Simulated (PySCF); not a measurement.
**Run report: Ag³⁺, atomic calculation**

Ag³⁺, configuration 1s2 2s2 2p6 3s2 3p6 3d10 4s2 4p6 4d8, multiplicity 3. Computed at this level: unrestricted BLYP, x2c-QZVPPall plus 1 even-tempered diffuse shell per l, spin-free X2C-1e, Gaussian nucleus (PySCF).

The input:
```python
from pyscf import gto, scf, dft, mp, cc
import basis_set_exchange as bse
mol = gto.M(atom="Ag 0 0 0", charge=3, spin=2, symmetry="D2h",
            basis=gto.basis.parse(bse.get_basis("x2c-QZVPPall", elements=["Ag"], fmt="nwchem", augment_diffuse=1)),
            nucmod="G")
mf = dft.UKS(mol, xc="BLYP").sfx2c1e()
mf.irrep_nelec = {'Ag': (8, 6), 'B1g': (2, 2), 'B2g': (2, 2), 'B3g': (2, 2), 'B1u': (3, 3), 'B2u': (3, 3), 'B3u': (3, 3)}
mf.kernel()
```

The script is an equivalent of what the driver set up; the driver started from orbitals of its own, so the log can be shorter than this script's would be, and it computed the properties (radii, ⟨L²⟩, response) afterwards. It held the occupations shell by shell, which the script's counts by irreducible representation don't always enforce.

The program's output (extracts):
```
damping factor = 0
level_shift factor = 0
DIIS = <class 'pyscf.scf.diis.CDIIS'>
diis_start_cycle = 1
diis_space = 10
diis_damp = 0
SCF conv_tol = 1e-09
SCF conv_tol_grad = None
number electrons alpha = 23  beta = 21
XC functionals = BLYP
    A. D. Becke.,  Phys. Rev. A 38, 3098 (1988)
    C. Lee, W. Yang, and R. G. Parr.,  Phys. Rev. B 37, 785 (1988)
    B. Miehlich, A. Savin, H. Stoll, and H. Preuss.,  Chem. Phys. Lett. 157, 200 (1989)
cycle= 1 E= -5313.26429134993  delta_E= -0.0262  |g|= 0.0455  |ddm|= 0.172
cycle= 2 E= -5313.26431869375  delta_E= -2.73e-05  |g|= 0.0367  |ddm|= 0.0203
cycle= 3 E= -5313.26445846859  delta_E= -0.00014  |g|= 0.00446  |ddm|= 0.0141
cycle= 4 E= -5313.2644611627  delta_E= -2.69e-06  |g|= 0.000438  |ddm|= 0.00212
cycle= 5 E= -5313.26446119653  delta_E= -3.38e-08  |g|= 2.74e-05  |ddm|= 0.0002
cycle= 6 E= -5313.26446119668  delta_E= -1.48e-10  |g|= 1.15e-06  |ddm|= 1.25e-05
converged SCF energy = -5313.26446119668  <S^2> = 2.0005821  2S+1 = 3.0003881
```

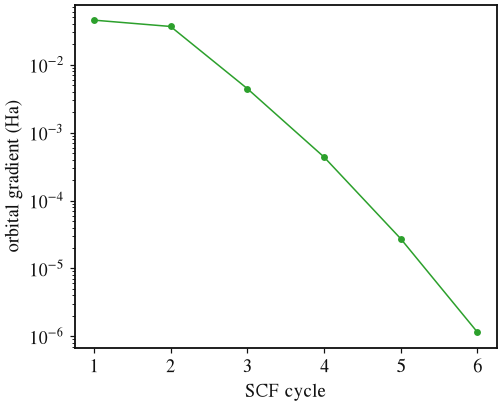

**Figure 1.** Convergence: orbital gradient against the SCF cycle. The residual falls at every step. It goes from 0.045 to 1.2×10⁻⁶ in 6 steps.

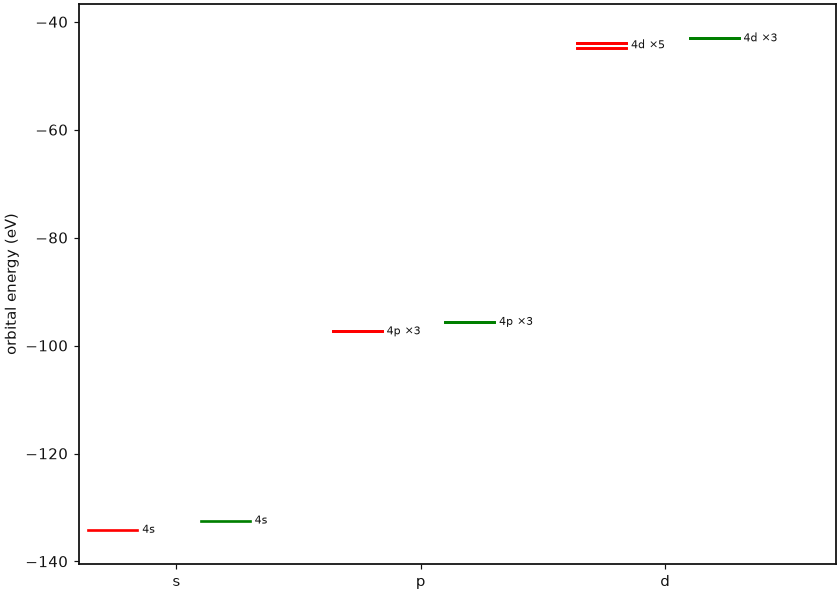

**Figure 2.** Orbital energies of the mean field, from the top down to −134.1 eV, by angular momentum, α spin at the left of each column and β at the right; ×n counts the orbitals under one label. The highest filled orbital is 4d β at −43.0 eV, the lowest empty one d β at −42.1 eV.

Summary:

```tsv
quantity	value
outcome	converged
total energy	−5313.2645 hartree
⟨S²⟩	2.001
⟨L²⟩	12.01
SCF iterations	6
hardware	1 CPU thread, shared host
CPU time	5.2 s (integrals apart)
```
